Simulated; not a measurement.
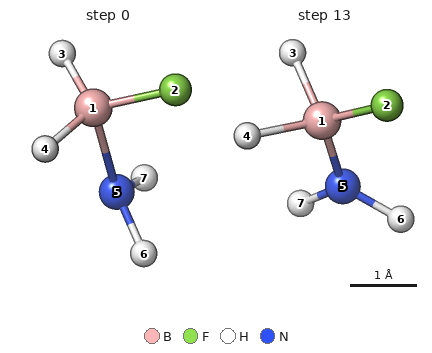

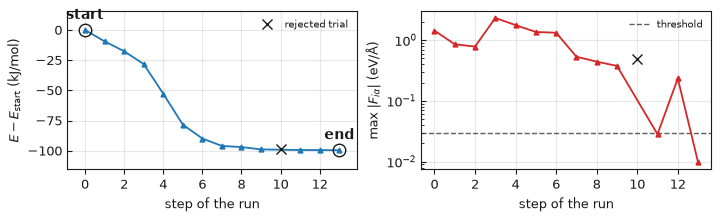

First and last geometry of a relaxation of BNH$_{4}$F (multiplicity 2), with the history of the run. Style: ball-and-stick. Shown from a free direction.

The run was meant to prepare an end point of a later path (reaction) calculation, from a guessed geometry; whether the relaxed structure still is that end point isn't judged here.

The calculation used an electronic-structure code, UKS CAM-B3LYP-D4/def2-mTZVP. (collinear spin; force threshold 0.03 eV/Å; at most 50 steps)

**Read the history and describe the run.**

It converged. The atom that moves furthest after the best rigid fit is H7 (1.03 Å). Largest moves by element: H 1.03 Å, F 0.39 Å, B 0.31 Å, N 0.20 Å. Near-neighbour distances that change, for instance: B1–N5 1.814 → 1.443 Å, B1–H3 1.197 → 1.259 Å, B1–H4 1.216 → 1.258 Å, N5–H6 1.046 → 1.012 Å. Bond angles that change, for instance: H3–B1–H4 119.3° → 90.2°, F2–B1–N5 101.4° → 115.0°, H6–N5–H7 102.6° → 114.2°. After 12 accepted moves (13 points after the start) the energy has fallen by 99.6 kJ/mol. The largest force component goes from 1.4 to 0.0098 eV/Å. The line search rejected the trial step at point 10 of the run, counted from 0. The forces were under the threshold at step 11 (counted from 0), but the run went on from there.

Cost: the CAM-B3LYP-D4/def2-mTZVP relaxation behind this (7 atoms in its input) took 28 s (wall time) on 2 threads of Arm Neoverse V1, with a peak memory of 0.16 GiB. Command: `dft run input.yaml --threads 2 --pin off --max-ram 3072MiB --backend cpu --events-out ev --progress --plain --runs-dir out`. The host was shared, so the time is rough. The program was a development build.
